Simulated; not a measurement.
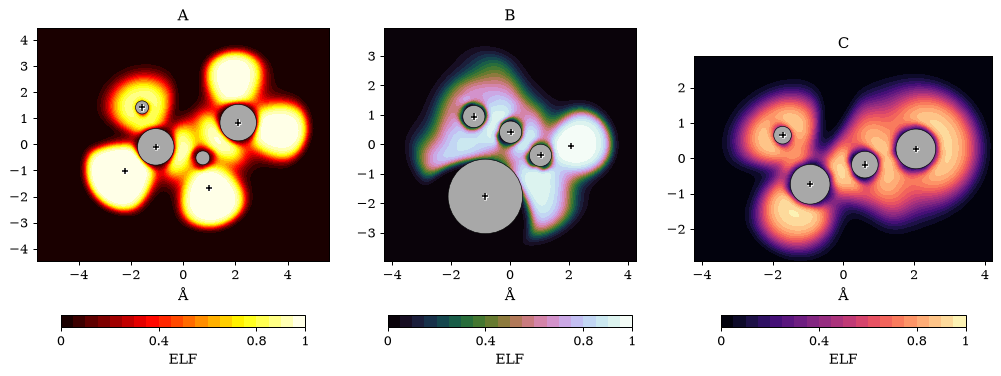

The ELF of 3 systems, each on a plane through atoms (crosses mark nuclei in the plane; grey discs cover the cores).

Level of theory: isolated molecule in a Gaussian basis; Kohn-Sham density functional theory, functional PBE0.

System 1: BFH₅Si₂ (SMILES F[SiH+][BH2-][SiH2+]) (charge +1), the plane of atoms F2, Si3 and H5. Geometry: B3LYP-D3(BJ)/def2-SVP.

```xyz
9

B    -0.3256    1.0804    1.9344
F     0.6337    3.8968    1.2384
Si   -0.5118    2.7870    1.1198
Si    0.8576    0.8963    3.4465
H    -1.4429    3.1727    0.0369
H    -1.3577    0.4622    1.8925
H     0.3715    0.9669    0.8859
H     0.4393    0.3479    4.7590
H     2.2852    1.3003    3.4319
```

System 2: CFS₂ (charge +1), the molecular plane. Geometry: PBE0-D3(BJ)/def2-SVP.

| atom | x (Å) | y (Å) | z (Å) |
| --- | --- | --- | --- |
| C | -0.1017 | 0.1294 | 0.6323 |
| F | 2.2159 | -0.2615 | -0.1324 |
| S | -1.1997 | 1.1639 | 0.6823 |
| S | 1.0475 | -1.0461 | 0.6140 |

System 3: C₃H₃Na, the plane of atoms C1, C2 and Na4. Geometry: B3LYP/6-31G*.

```xyz
7

C    -1.1487   -0.4727   -0.0188
C    -0.7183    0.3500    0.9673
C    -0.3428    0.8598    2.0857
Na   -0.8482   -1.3722    2.5515
H    -2.1868   -0.4508   -0.3483
H    -0.4415   -0.9229   -0.7147
H    -0.0316    1.8890    2.2363
```

### Which map belongs to which system?

Panel A is system 1, BFH₅Si₂: the plane holds F, Si and H. Si–F (1.60 Å): the ELF peaks at about 0.80 in the valence shell of F, 0.6 Å from its nucleus, and is about 0.50 at the midpoint. Panel B is system 3, C₃H₃Na: the plane holds C, Na and H. C–C (1.29 Å): the ELF peaks at about 0.90 between the atoms; a short, multiple covalent bond. Panel C is system 2, CFS₂: the plane holds C, F and S. C–S (1.51 Å): the ELF peaks at about 0.85 between the atoms; a covalent bond.

Timing: 3 timed runs behind this (inputs of 4 to 9 atoms) took 2.9 to 8.1 s of wall time each, on one thread of Intel Xeon 6975P-C (Granite Rapids) or Intel Xeon Platinum 8488C (Sapphire Rapids). Launch command: `dft run input.yaml --threads 1 --pin off --max-ram 2610MiB --events-out events.jsonl --progress --plain --runs-dir runs`. The hosts were shared, so the times are rough. The program was a development build.
